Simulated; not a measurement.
Run report: C2H4AlCl, molecular dynamics (part 2 of 2)

C2H4AlCl, SMILES [AlH2][CH]=CCl; RKS revPBE/6-31G*. The geometry comes from this level: PBE0-D4/def2-TZVP.

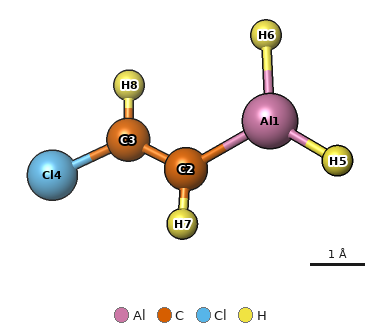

*The geometry at step 20 of the log (ball-and-stick view, seen at a tilt; atoms are numbered from 1 in the order of the input).*

## Trajectory as extended XYZ, continued
```
8
Properties=species:S:1:pos:R:3:forces:R:3 step=10 time_fs=5.0 energy=-21252.02789 temperature=449.8
Al   -0.1303    1.5452   -0.2308    0.5548  -0.6203  -0.9682
C     0.3161   -0.3195   -0.4321    1.6762   1.6825  -2.6000
C    -0.0171   -1.2542    0.4165   -1.8829   0.0607   2.5174
Cl    0.3109   -2.8930    0.3975    0.8483  -2.5245  -0.4474
H     0.2749    2.6347   -1.2682    0.2589   0.4562  -0.3840
H    -1.0291    1.6912    0.9248   -1.3537   0.6444   1.8148
H     0.9696   -0.5715   -1.2985   -0.2398  -0.2969   0.3115
H    -0.6602   -1.1032    1.3041    0.1383   0.5979  -0.2441
8
Properties=species:S:1:pos:R:3:forces:R:3 step=11 time_fs=5.5 energy=-21252.06602 temperature=498.2
Al   -0.1284    1.5468   -0.2321    0.2453  -0.4883  -0.6227
C     0.3125   -0.3172   -0.4313    1.5859   1.5054  -2.3629
C    -0.0165   -1.2593    0.4173   -1.8059   0.3537   2.2759
Cl    0.3111   -2.8932    0.3977    0.8992  -2.6536  -0.4782
H     0.2757    2.6405   -1.2759    0.2327   0.3841  -0.3050
H    -1.0492    1.6834    0.9393   -1.0529   0.6029   1.4188
H     0.9664   -0.5612   -1.2950   -0.1753  -0.3504   0.2233
H    -0.6595   -1.1124    1.3010    0.0710   0.6462  -0.1491
8
Properties=species:S:1:pos:R:3:forces:R:3 step=12 time_fs=6.0 energy=-21252.10032 temperature=542.0
Al   -0.1265    1.5483   -0.2335   -0.0803  -0.3447  -0.2690
C     0.3092   -0.3145   -0.4309    1.4635   1.2863  -2.0668
C    -0.0162   -1.2644    0.4186   -1.6975   0.6804   1.9772
Cl    0.3114   -2.8936    0.3979    0.9438  -2.7680  -0.5043
H     0.2771    2.6473   -1.2842    0.2019   0.3014  -0.2158
H    -1.0718    1.6769    0.9572   -0.7281   0.5617   1.0005
H     0.9627   -0.5519   -1.2910   -0.0926  -0.4045   0.1112
H    -0.6587   -1.1201    1.2976   -0.0107   0.6876  -0.0330
8
Properties=species:S:1:pos:R:3:forces:R:3 step=13 time_fs=6.5 energy=-21252.12278 temperature=570.8
Al   -0.1246    1.5498   -0.2349   -0.3975  -0.1962   0.0643
C     0.3062   -0.3116   -0.4309    1.3185   1.0345  -1.7292
C    -0.0163   -1.2694    0.4202   -1.5670   1.0282   1.6399
Cl    0.3118   -2.8942    0.3981    0.9811  -2.8651  -0.5252
H     0.2789    2.6548   -1.2931    0.1684   0.2120  -0.1205
H    -1.0962    1.6718    0.9775   -0.4054   0.5237   0.5926
H     0.9588   -0.5434   -1.2867    0.0025  -0.4572  -0.0171
H    -0.6578   -1.1261    1.2940   -0.1007   0.7202   0.0952
8
Properties=species:S:1:pos:R:3:forces:R:3 step=14 time_fs=7.0 energy=-21252.12921 temperature=579.3
Al   -0.1228    1.5513   -0.2364   -0.6890  -0.0480   0.3589
C     0.3034   -0.3085   -0.4312    1.1618   0.7596  -1.3703
C    -0.0167   -1.2741    0.4222   -1.4253   1.3846   1.2843
Cl    0.3122   -2.8950    0.3983    1.0103  -2.9424  -0.5406
H     0.2812    2.6628   -1.3023    0.1336   0.1196  -0.0228
H    -1.1215    1.6680    0.9993   -0.1032   0.4898   0.2172
H     0.9550   -0.5361   -1.2824    0.1025  -0.5056  -0.1514
H    -0.6572   -1.1304    1.2907   -0.1908   0.7423   0.2247
8
Properties=species:S:1:pos:R:3:forces:R:3 step=15 time_fs=7.5 energy=-21252.11921 temperature=566.8
Al   -0.1210    1.5528   -0.2377   -0.9453   0.0964   0.6058
C     0.3009   -0.3052   -0.4319    1.0057   0.4701  -1.0110
C    -0.0174   -1.2786    0.4244   -1.2839   1.7377   0.9317
Cl    0.3127   -2.8960    0.3984    1.0307  -2.9971  -0.5503
H     0.2838    2.6711   -1.3115    0.0990   0.0278   0.0736
H    -1.1471    1.6653    1.0215    0.1673   0.4602  -0.1132
H     0.9514   -0.5300   -1.2785    0.1983  -0.5472  -0.2797
H    -0.6571   -1.1330    1.2880   -0.2718   0.7521   0.3429
8
Properties=species:S:1:pos:R:3:forces:R:3 step=16 time_fs=8.0 energy=-21252.09535 temperature=536.6
Al   -0.1193    1.5543   -0.2391   -1.1625   0.2341   0.8039
C     0.2986   -0.3019   -0.4327    0.8626   0.1736  -0.6719
C    -0.0183   -1.2827    0.4269   -1.1541   2.0770   0.6024
Cl    0.3132   -2.8972    0.3985    1.0417  -3.0272  -0.5540
H     0.2866    2.6794   -1.3206    0.0656  -0.0607   0.1660
H    -1.1723    1.6637    1.0435    0.4014   0.4341  -0.3944
H     0.9482   -0.5252   -1.2753    0.2798  -0.5788  -0.3892
H    -0.6576   -1.1337    1.2860   -0.3345   0.7478   0.4372
8
Properties=species:S:1:pos:R:3:forces:R:3 step=17 time_fs=8.5 energy=-21252.06196 temperature=494.2
Al   -0.1178    1.5559   -0.2403   -1.3415   0.3629   0.9568
C     0.2964   -0.2985   -0.4337    0.7439  -0.1238  -0.3717
C    -0.0195   -1.2864    0.4294   -1.0458   2.3941   0.3135
Cl    0.3138   -2.8986    0.3985    1.0429  -3.0308  -0.5519
H     0.2896    2.6876   -1.3292    0.0344  -0.1433   0.2520
H    -1.1965    1.6632    1.0646    0.5987   0.4108  -0.6276
H     0.9457   -0.5218   -1.2730    0.3378  -0.5978  -0.4677
H    -0.6589   -1.1327    1.2851   -0.3703   0.7280   0.4967
8
Properties=species:S:1:pos:R:3:forces:R:3 step=18 time_fs=9.0 energy=-21252.02394 temperature=445.7
Al   -0.1163    1.5574   -0.2415   -1.4855   0.4811   1.0705
C     0.2944   -0.2951   -0.4348    0.6583  -0.4173  -0.1243
C    -0.0209   -1.2897    0.4320   -0.9658   2.6821   0.0772
Cl    0.3145   -2.9002    0.3985    1.0342  -3.0068  -0.5441
H     0.2927    2.6955   -1.3373    0.0060  -0.2183   0.3296
H    -1.2193    1.6636    1.0842    0.7618   0.3897  -0.8167
H     0.9441   -0.5198   -1.2719    0.3648  -0.6021  -0.5061
H    -0.6611   -1.1299    1.2854   -0.3739   0.6916   0.5139
8
Properties=species:S:1:pos:R:3:forces:R:3 step=19 time_fs=9.5 energy=-21251.98576 temperature=397.0
Al   -0.1150    1.5591   -0.2426   -1.5987   0.5871   1.1520
C     0.2925   -0.2918   -0.4358    0.6109  -0.7027   0.0619
C    -0.0225   -1.2923    0.4346   -0.9166   2.9360  -0.1008
Cl    0.3153   -2.9020    0.3985    1.0157  -2.9546  -0.5310
H     0.2957    2.7028   -1.3445   -0.0190  -0.2843   0.3978
H    -1.2403    1.6650    1.1018    0.8943   0.3703  -0.9672
H     0.9433   -0.5192   -1.2719    0.3566  -0.5904  -0.4992
H    -0.6642   -1.1254    1.2869   -0.3431   0.6386   0.4865
8
Properties=species:S:1:pos:R:3:forces:R:3 step=20 time_fs=10.0 energy=-21251.95092 temperature=352.4
Al   -0.1138    1.5607   -0.2436   -1.6857   0.6796   1.2079
C     0.2908   -0.2887   -0.4369    0.6018  -0.9760   0.1853
C    -0.0242   -1.2944    0.4373   -0.8964   3.1518  -0.2214
Cl    0.3162   -2.9040    0.3984    0.9876  -2.8743  -0.5128
H     0.2988    2.7095   -1.3509   -0.0404  -0.3402   0.4555
H    -1.2592    1.6672    1.1171    1.0001   0.3522  -1.0846
H     0.9433   -0.5201   -1.2731    0.3134  -0.5630  -0.4475
H    -0.6681   -1.1194    1.2896   -0.2804   0.5699   0.4177
8
Properties=species:S:1:pos:R:3:forces:R:3 step=21 time_fs=10.5 energy=-21251.92177 temperature=315.1
Al   -0.1127    1.5624   -0.2445   -1.7508   0.7575   1.2442
C     0.2892   -0.2857   -0.4379    0.6269  -1.2334   0.2509
C    -0.0262   -1.2959    0.4398   -0.8995   3.3263  -0.2915
Cl    0.3171   -2.9062    0.3983    0.9504  -2.7666  -0.4902
H     0.3017    2.7154   -1.3561   -0.0578  -0.3856   0.5023
H    -1.2756    1.6704    1.1298    1.0832   0.3352  -1.1742
H     0.9441   -0.5223   -1.2755    0.2397  -0.5211  -0.3569
H    -0.6727   -1.1121    1.2933   -0.1920   0.4877   0.3155
8
Properties=species:S:1:pos:R:3:forces:R:3 step=22 time_fs=11.0 energy=-21251.89975 temperature=286.9
Al   -0.1118    1.5642   -0.2452   -1.7978   0.8197   1.2661
C     0.2877   -0.2830   -0.4389    0.6782  -1.4706   0.2682
C    -0.0283   -1.2967    0.4423   -0.9174   3.4571  -0.3221
Cl    0.3180   -2.9086    0.3982    0.9047  -2.6329  -0.4637
H     0.3045    2.7203   -1.3601   -0.0713  -0.4200   0.5378
H    -1.2895    1.6743    1.1397    1.1470   0.3191  -1.2404
H     0.9455   -0.5257   -1.2786    0.1431  -0.4676  -0.2372
H    -0.6778   -1.1036    1.2977   -0.0865   0.3953   0.1913
8
Properties=species:S:1:pos:R:3:forces:R:3 step=23 time_fs=11.5 energy=-21251.88581 temperature=269.2
Al   -0.1111    1.5661   -0.2459   -1.8297   0.8652   1.2776
C     0.2863   -0.2806   -0.4398    0.7460  -1.6833   0.2499
C    -0.0306   -1.2968    0.4448   -0.9406   3.5421  -0.3259
Cl    0.3191   -2.9112    0.3980    0.8514  -2.4753  -0.4338
H     0.3071    2.7242   -1.3629   -0.0806  -0.4431   0.5619
H    -1.3007    1.6789    1.1466    1.1943   0.3038  -1.2869
H     0.9473   -0.5303   -1.2824    0.0332  -0.4057  -0.1006
H    -0.6830   -1.0941    1.3026    0.0259   0.2964   0.0579
8
Properties=species:S:1:pos:R:3:forces:R:3 step=24 time_fs=12.0 energy=-21251.88075 temperature=262.9
Al   -0.1105    1.5680   -0.2464   -1.8489   0.8932   1.2816
C     0.2851   -0.2786   -0.4407    0.8200  -1.8675   0.2089
C    -0.0331   -1.2962    0.4471   -0.9597   3.5802  -0.3155
Cl    0.3202   -2.9140    0.3978    0.7914  -2.2963  -0.4011
H     0.3096    2.7271   -1.3643   -0.0857  -0.4548   0.5745
H    -1.3089    1.6843    1.1505    1.2271   0.2894  -1.3162
H     0.9491   -0.5359   -1.2863   -0.0799  -0.3395   0.0403
H    -0.6882   -1.0839    1.3077    0.1357   0.1953  -0.0725
8
Properties=species:S:1:pos:R:3:forces:R:3 step=25 time_fs=12.5 energy=-21251.88540 temperature=269.1
Al   -0.1102    1.5700   -0.2468   -1.8570   0.9030   1.2803
C     0.2840   -0.2769   -0.4415    0.8909  -2.0191   0.1575
C    -0.0358   -1.2949    0.4494   -0.9670   3.5710  -0.3018
Cl    0.3213   -2.9169    0.3976    0.7256  -2.0990  -0.3662
H     0.3118    2.7289   -1.3643   -0.0866  -0.4551   0.5755
H    -1.3143    1.6904    1.1512    1.2467   0.2758  -1.3303
H     0.9507   -0.5422   -1.2902   -0.1870  -0.2728   0.1739
H    -0.6931   -1.0733    1.3125    0.2343   0.0961  -0.1890
8
Properties=species:S:1:pos:R:3:forces:R:3 step=26 time_fs=13.0 energy=-21251.90059 temperature=288.9
Al   -0.1099    1.5721   -0.2471   -1.8548   0.8940   1.2748
C     0.2832   -0.2756   -0.4424    0.9508  -2.1352   0.1056
C    -0.0387   -1.2928    0.4517   -0.9564   3.5151  -0.2935
Cl    0.3225   -2.9199    0.3973    0.6552  -1.8867  -0.3295
H     0.3138    2.7296   -1.3629   -0.0831  -0.4440   0.5650
H    -1.3166    1.6972    1.1487    1.2539   0.2632  -1.3299
H     0.9518   -0.5492   -1.2937   -0.2805  -0.2091   0.2909
H    -0.6974   -1.0624    1.3169    0.3150   0.0026  -0.2833
8
Properties=species:S:1:pos:R:3:forces:R:3 step=27 time_fs=13.5 energy=-21251.92694 temperature=323.1
Al   -0.1099    1.5743   -0.2473   -1.8426   0.8659   1.2653
C     0.2825   -0.2747   -0.4431    0.9939  -2.2132   0.0610
C    -0.0417   -1.2901    0.4539   -0.9242   3.4139  -0.2970
Cl    0.3237   -2.9231    0.3970    0.5811  -1.6632  -0.2917
H     0.3157    2.7292   -1.3602   -0.0752  -0.4215   0.5429
H    -1.3160    1.7046    1.1430    1.2486   0.2516  -1.3152
H     0.9523   -0.5568   -1.2964   -0.3548  -0.1514   0.3840
H    -0.7010   -1.0515    1.3207    0.3732  -0.0822  -0.3494
8
Properties=species:S:1:pos:R:3:forces:R:3 step=28 time_fs=14.0 energy=-21251.96457 temperature=371.8
Al   -0.1100    1.5766   -0.2474   -1.8199   0.8186   1.2512
C     0.2820   -0.2743   -0.4439    1.0163  -2.2515   0.0290
C    -0.0450   -1.2866    0.4560   -0.8681   3.2696  -0.3161
Cl    0.3250   -2.9264    0.3967    0.5044  -1.4322  -0.2531
H     0.3173    2.7278   -1.3562   -0.0628  -0.3877   0.5093
H    -1.3124    1.7126    1.1342    1.2300   0.2412  -1.2853
H     0.9520   -0.5647   -1.2983   -0.4058  -0.1023   0.4483
H    -0.7037   -1.0408    1.3236    0.4058  -0.1556  -0.3833
8
Properties=species:S:1:pos:R:3:forces:R:3 step=29 time_fs=14.5 energy=-21252.01282 temperature=434.2
Al   -0.1102    1.5789   -0.2474   -1.7851   0.7520   1.2307
C     0.2817   -0.2743   -0.4447    1.0154  -2.2494   0.0134
C    -0.0484   -1.2826    0.4581   -0.7876   3.0850  -0.3531
Cl    0.3263   -2.9298    0.3964    0.4262  -1.1975  -0.2142
H     0.3188    2.7255   -1.3510   -0.0457  -0.3429   0.4643
H    -1.3058    1.7212    1.1223    1.1966   0.2322  -1.2387
H     0.9507   -0.5728   -1.2991   -0.4311  -0.0635   0.4807
H    -0.7054   -1.0305    1.3256    0.4113  -0.2158  -0.3831
8
Properties=species:S:1:pos:R:3:forces:R:3 step=30 time_fs=15.0 energy=-21252.07005 temperature=508.1
Al   -0.1106    1.5813   -0.2472   -1.7362   0.6665   1.2011
C     0.2817   -0.2748   -0.4454    0.9901  -2.2065   0.0160
C    -0.0520   -1.2778    0.4601   -0.6837   2.8635  -0.4082
Cl    0.3277   -2.9333    0.3961    0.3476  -0.9627  -0.1754
H     0.3202    2.7224   -1.3447   -0.0240  -0.2876   0.4084
H    -1.2963    1.7303    1.1075    1.1462   0.2251  -1.1729
H     0.9483   -0.5811   -1.2987   -0.4296  -0.0366   0.4797
H    -0.7061   -1.0207    1.3266    0.3896  -0.2617  -0.3486
```

This output came from the following input.

## Input file
```yaml
crystal:
  periodic: [false, false, false]
  atoms:
    - {symbol: Al, position_ang: [-0.144687, 1.525706, -0.223513]}
    - {symbol: C, position_ang: [0.369555, -0.323842, -0.469180]}
    - {symbol: C, position_ang: [-0.042328, -1.206568, 0.436192]}
    - {symbol: Cl, position_ang: [0.311075, -2.898343, 0.393736]}
    - {symbol: H, position_ang: [0.301924, 2.644002, -1.252766]}
    - {symbol: H, position_ang: [-1.028479, 1.854083, 1.052431]}
    - {symbol: H, position_ang: [0.972052, -0.697676, -1.294342]}
    - {symbol: H, position_ang: [-0.647113, -0.954460, 1.301543]}
basis:
  gaussian: {orbitals: "6-31G*"}
hamiltonian: {xc: {name: revPBE}}
md: {timestep: 0.5 fs, n_steps: 30, ensemble: nvt_nose_hoover, temperature: 1000, initial_velocities: maxwell_boltzmann, seed: 23}
```

Run as:
```bash
dft run in.yaml --threads 2 --pin off --events-out ev --progress --plain --max-ram 4352MiB
```

## Key numbers

| quantity | value |
| --- | --- |
| outcome | finished |
| mean temperature over the second half | 383 K |
| trajectory | 30 steps, 15 fs |
| ensemble | nvt_nose_hoover |
| temperature in the input | 1000 K |
| time step | 0.5 fs |
| potential energy (last step) | −21252.0701 eV |
| SCF solution under orbital rotations (last step) | stable |
| largest force (length of the vector) (last step) | 2.972 eV/Å |
| dipole moment (last step) | 0.69 D |
| hardware | 2 threads of Arm Neoverse V2, 23 GiB of memory available, shared host |
| wall time | 33 s (CPU time 63 s) |
| peak memory | 0.11 GiB |

## Notes

So short a trajectory is not equilibrated. The mean temperature stays far from the 1000 K of the thermostat over the second half: the run isn't equilibrated.
